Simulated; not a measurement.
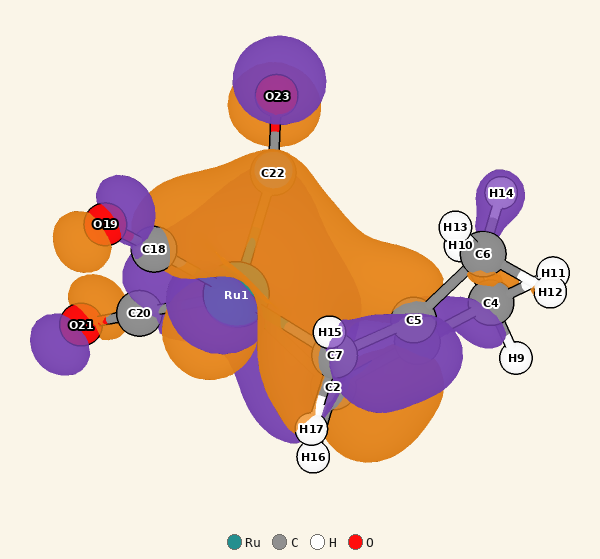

C₉H₁₀O₃Ru (triplet). One frontier orbital at ±0.08 Å⁻³ᐟ² (orange and purple are the two phases), seen from one side.

Geometry: PBE-D4/def2-SVP; core potentials replace the inner electrons of Ru.

The calculation used UKS PBE0-D4/def2-SVP.

```yaml
atoms:
  - { symbol: Ru, position_ang: [-0.2667, 0.9928, -1.2504] }
  - { symbol: C, position_ang: [-1.4440, 0.7315, 0.6121] }
  - { symbol: C, position_ang: [-0.5369, -0.3082, 1.1135] }
  - { symbol: C, position_ang: [-1.1028, -1.6338, 1.5222] }
  - { symbol: C, position_ang: [0.8456, -0.0859, 0.9163] }
  - { symbol: C, position_ang: [1.8641, -1.1838, 1.0765] }
  - { symbol: C, position_ang: [1.2668, 1.2044, 0.4126] }
  - { symbol: H, position_ang: [-2.5076, 0.4404, 0.5672] }
  - { symbol: H, position_ang: [-1.9035, -1.4987, 2.2796] }
  - { symbol: H, position_ang: [-1.5836, -2.1335, 0.6488] }
  - { symbol: H, position_ang: [-0.3479, -2.3294, 1.9337] }
  - { symbol: H, position_ang: [2.1099, -1.3285, 2.1513] }
  - { symbol: H, position_ang: [2.8072, -0.9242, 0.5595] }
  - { symbol: H, position_ang: [1.5099, -2.1585, 0.6875] }
  - { symbol: H, position_ang: [2.3352, 1.3252, 0.1746] }
  - { symbol: H, position_ang: [-1.3329, 1.7468, 1.0479] }
  - { symbol: H, position_ang: [0.8054, 2.1170, 0.8352] }
  - { symbol: C, position_ang: [0.9972, 1.6644, -2.5137] }
  - { symbol: O, position_ang: [1.7909, 2.0998, -3.2430] }
  - { symbol: C, position_ang: [-1.7792, 1.6645, -2.1574] }
  - { symbol: O, position_ang: [-2.7265, 2.0607, -2.7063] }
  - { symbol: C, position_ang: [-0.3366, -0.7621, -1.9925] }
  - { symbol: O, position_ang: [-0.4638, -1.7012, -2.6748] }
```

Which orbital is it: HOMO (β) or LUMO (β)?

The HOMO (β), at −7.18 eV. Its weight (Hirshfeld) is mainly on Ru1 (about 35 %), C2 (about 15 %), C7 (about 10 %), C22 (about 5 %) and O23 (about 5 %).

Cost: the PBE0-D4/def2-SVP single point behind this (23 atoms in its input) needed 11 s of wall time on 4 threads of Arm Neoverse V1. Launch command: `dft run in.yaml --threads 4 --pin off --events-out ev --progress --plain --max-ram 6963MiB`. The host was shared with other jobs. The program was a development build.
